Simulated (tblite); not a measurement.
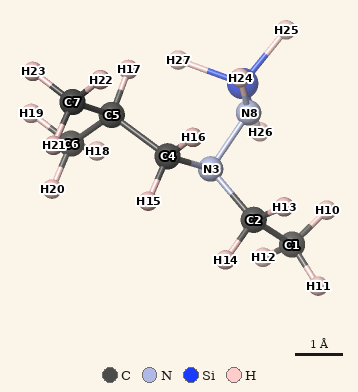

Starting structure of C6H18N2Si. Style: ball-and-stick. Shown from a free direction.

Computed with GFN2-xTB geometry optimisation, gas phase (tblite 0.8.0).

```xyz
27

C    -2.2058   -1.9983    1.3343
C    -1.0993   -1.8792    0.2953
N    -0.5501   -0.5093    0.1709
C     0.6735   -0.5487   -0.6693
C     1.5075    0.7424   -0.6225
C     2.0017    1.0690    0.7780
C     2.7034    0.6182   -1.5838
N    -1.5773    0.3288   -0.4904
Si   -2.1340    1.6616    0.4222
H    -3.1253   -1.4775    1.0151
H    -2.4794   -3.0498    1.4846
H    -1.9076   -1.5900    2.3042
H    -1.4425   -2.2737   -0.6517
H    -0.2857   -2.5465    0.6477
H     1.3186   -1.3527   -0.2846
H     0.4227   -0.8179   -1.6862
H     0.9012    1.5867   -0.9827
H     1.1744    1.2192    1.4750
H     2.6057    1.9894    0.7824
H     2.6361    0.2629    1.1828
H     3.3618   -0.1975   -1.2751
H     2.3643    0.4231   -2.6022
H     3.2970    1.5467   -1.5805
H    -1.2811    0.6666   -1.4013
H    -3.1969    2.3294   -0.3744
H    -2.6909    1.2051    1.7289
H    -1.0119    2.6184    0.5954
```

**What does the optimiser find from here?**

The largest moves after the best rigid fit, 0.70 Å, are those of H24 and H26. Largest moves by element: H 0.70 Å, Si 0.24 Å, C 0.15 Å, N 0.14 Å. Some distances before and after: N3–N8 1.482 → 1.406 Å, Si9–H26 1.492 → 1.460 Å, N3–C4 1.485 → 1.455 Å, C2–H13 1.082 → 1.106 Å. Bond angles that change, for instance: Si9–N8–H24 108.3° → 121.9°, N3–N8–Si9 115.4° → 122.8°, N8–Si9–H27 108.6° → 115.9°. The energy falls by 40.6 kJ/mol in 140 geometry steps.

Final geometry:

```xyz
27

C    -2.1970   -1.9155    1.2976
C    -1.0761   -1.9160    0.2687
N    -0.5063   -0.5819    0.1212
C     0.7011   -0.5908   -0.6899
C     1.4636    0.7326   -0.6001
C     1.8810    0.9995    0.8421
C     2.6792    0.7011   -1.5228
N    -1.4725    0.2966   -0.3988
Si   -1.9204    1.7545    0.3854
H    -2.9927   -1.2440    0.9875
H    -2.6011   -2.9186    1.4088
H    -1.8159   -1.5770    2.2569
H    -1.4572   -2.2932   -0.6984
H    -0.2756   -2.5805    0.6019
H     1.3423   -1.3941   -0.3192
H     0.4612   -0.8079   -1.7489
H     0.7971    1.5360   -0.9269
H     1.0070    0.9760    1.4867
H     2.3588    1.9727    0.9277
H     2.5826    0.2388    1.1785
H     3.3545   -0.1024   -1.2346
H     2.3783    0.5432   -2.5566
H     3.2216    1.6418   -1.4648
H    -1.7060    0.1153   -1.3732
H    -3.1928    2.1088   -0.2492
H    -2.0459    1.4477    1.8071
H    -0.9884    2.8838    0.2255
```

After the run, drawn alike:

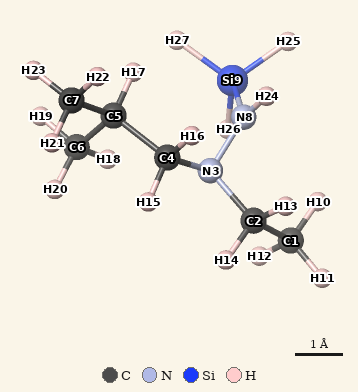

Time and hardware: the GFN2-xTB geometry optimisation behind this (27 atoms in its input) took 1.4 s of wall time on one thread of Arm Neoverse V1, with a peak memory of 0.18 GiB. The host was shared with other jobs, which can slow a run.
